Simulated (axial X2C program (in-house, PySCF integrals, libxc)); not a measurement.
# Run report: YS⁻, relativistic diatomic calculation

System: YS⁻, single determinant with M_S = 1 and |Λ| = 1 (not the lowest found).
Method: PBE0, spin-free X2C-1e, Y dyall-acv3z, S dyall-av3z (cores contracted) (axial X2C program (in-house, PySCF integrals, libxc)).

**Input**
```
{"zs": [39, 16], "q": -1, "bas": ["dyall-acv3z", "dyall-av3z"], "levels": ["PBE0", "HF", "BLYP"], "cc": true, "r0": 2.24, "thr": -1.0, "nmax": 90, "npts": 10, "nst": 2, "ntry": 6}
```

The line is the task of a batch: nuclear charges, charge, bases, the levels to run, a first guess of the distance and further settings. This report covers PBE0 without spin-orbit coupling. The log is that of the reference distance 2.326 Å, started from orbitals converged before.

Hardware: 1 thread of Arm Neoverse V2, 24 GiB of memory available, shared host.

The run was one of a batch that the task file lists, launched with:
```bash
python <driver script> task.json out
```

**Log**
```
spin-free X2C-1e  PBE0
basis functions 232  fitting functions 1097  grid points 5081
iter        total energy     max residual
   1      -3783.945753915     7.77e-05
   2      -3783.945753970     5.49e-05
   3      -3783.945754009     5.65e-05
   4      -3783.945754026     3.19e-05
   5      -3783.945754029     2.79e-06
converged
one-electron -5520.96041567  Coulomb 1731.04827268  exact exchange -33.43308249  xc functional -102.56380439  nuclear repulsion 141.96327584
```

**The points of the curve**

```csv
R (Å),E (hartree),"dipole (D; origin at the first atom, positive when the second is positive)",highest filled (eV),lowest empty (eV)
2.024,−3783.903391,−1.41,0.64,1.18
2.117,−3783.927862,−2.10,0.62,1.22
2.186,−3783.938493,−2.66,0.60,1.25
2.256,−3783.944091,−3.27,0.57,1.26
2.326,−3783.945754,−3.91,0.53,1.26
2.407,−3783.943926,−4.69,0.47,1.25
2.489,−3783.939118,−5.48,0.40,1.24
2.594,−3783.929951,−6.50,0.31,1.20
2.721,−3783.916036,−7.73,0.19,1.15
```

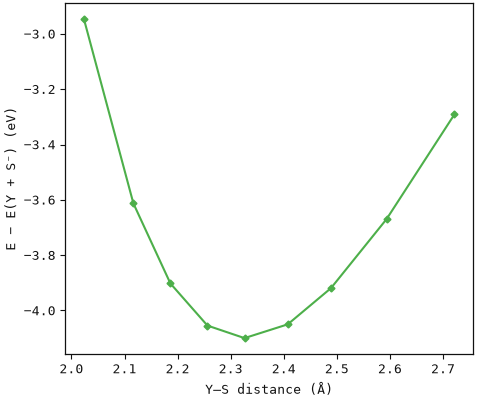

**Figure 1.** Energy at 9 bond lengths, for one set of occupations held fixed; the line joins the points. A polynomial of degree 6 through 9 points gives rₑ = 2.326 Å, ωₑ = 440.7 cm⁻¹, ωₑxₑ = 1.2 cm⁻¹ and Bₑ = 0.1325 cm⁻¹. The minimum lies 4.10 eV below Y + S⁻, each computed as one determinant at the same level.

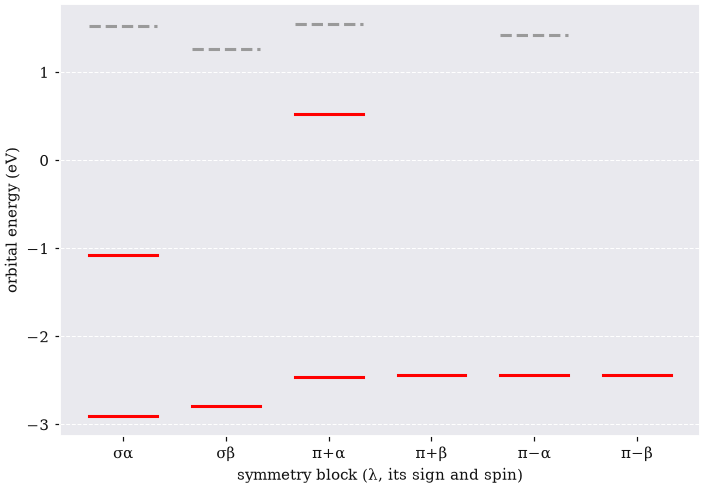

**Figure 2.** Orbital energies near the frontier at 2.33 Å, filled (solid) and empty (dashed); a label such as π−α means λ = −1 and α spin. The highest filled orbital (π+α; 62 % Y p, 32 % Y d) lies at 0.53 eV, the lowest empty one (σβ; 67 % Y s, 12 % Y d) at 1.26 eV. A filled level above zero is held only by the finite basis .

**Summary**

| quantity | value |
| --- | --- |
| outcome | converged; a filled level lies above zero |
| bond length rₑ | 2.326 Å |
| ωₑ | 440.7 cm⁻¹ |
| energy at the minimum | −3783.94575 hartree |
| depth below the fragments | 4.10 eV |
| largest ⟨S²⟩ along the curve | 2.01 |
| wall time | 15 s |
| peak memory | 0.7 GiB |

**Notes**

The highest filled level (PBE0, up to 0.64 eV) lies above zero. That is common for anions, where the functional's self-interaction leaves the outer electrons unbound; only the finite basis holds them, so such levels depend on it. Caveats: 9 of the 10 points asked for were kept.
